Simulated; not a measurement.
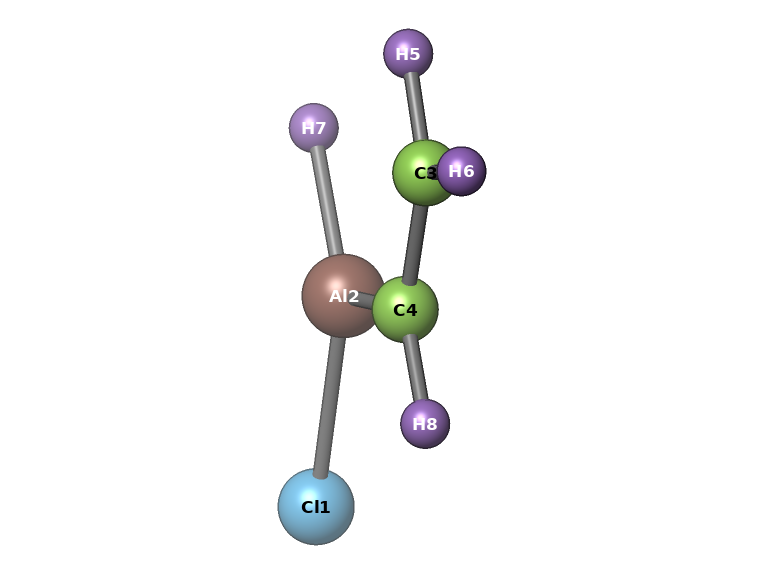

Al2 lies behind C4. The molecule seen a little off the C4–Al2 bond, C4 in front. Atoms fade into the background with distance from the viewer. The computed structure is the end point of a PBE-D4/def2-SVP optimisation. No frequency run is at hand to confirm it as a minimum.

> What is the torsion angle C3–C4–Al2–Cl1? The sign is positive where the front bond must turn clockwise to cover the back bond.

178°, antiperiplanar (anti).

Timing: the run behind this (8 atoms in its input) took 25 s on 2 threads of Arm Neoverse V2. The host was shared, so the time is rough. The program was a development build.
